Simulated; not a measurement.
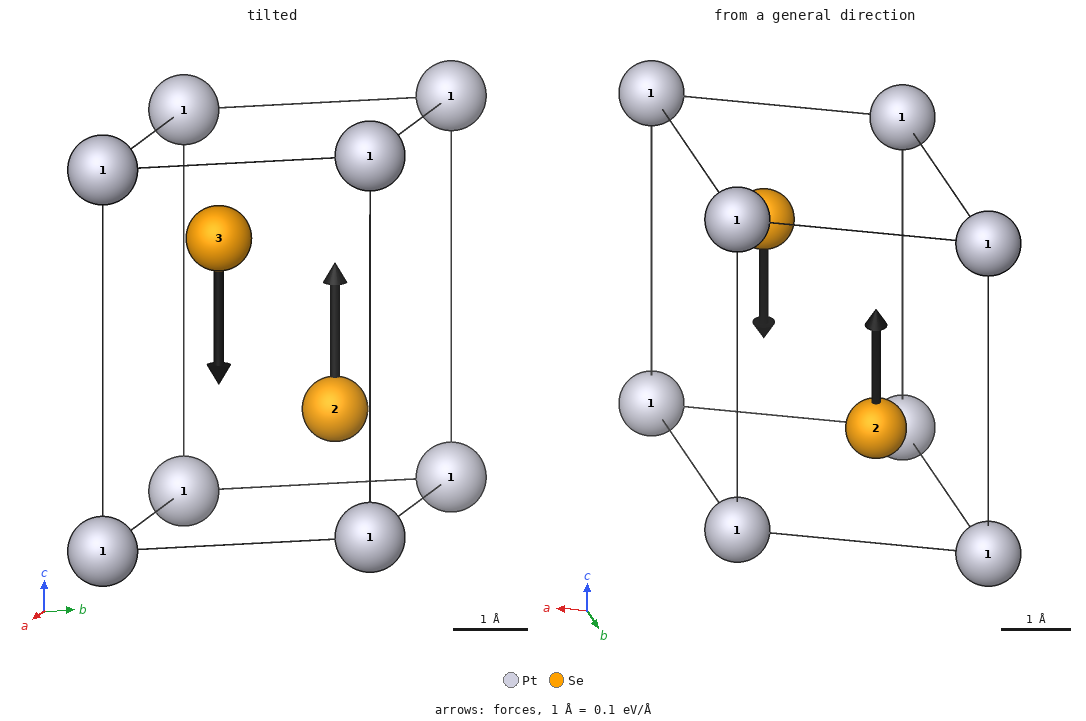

An orthographic spheres-only view of the structure, slightly off an axis and from a general direction. The simulation cell is drawn as a box. The arrows are the computed forces on the atoms.

System: PtSe₂. Results below were computed with DFT, PBE, plane waves, PAW; the settings were a cutoff energy of 420 eV, a 12×12×6 mesh of k-points, Fermi-Dirac smearing of 0.02 eV, no spin polarisation.

### Would an optimiser stop at this geometry?

No. The atoms still feel forces of up to about 0.16 eV/Å, above a usual threshold of 0.01 to 0.03 eV/Å.

### Where does the largest force act?

Se2 and Se3, about 0.16 eV/Å.

It goes back to a structure type filled with these elements by a generator (whether the compound takes this form wasn't checked). The cell was then strained or its atoms displaced on purpose. The program was used for an electronic-structure calculation on it.

Time and hardware: the PBE single point behind this (3 atoms in its input) needed 3.5 s on 4 threads of Intel Xeon at 2.7 GHz, with a peak memory of 0.49 GiB. The host was shared, so the time is rough. The program was a development build.
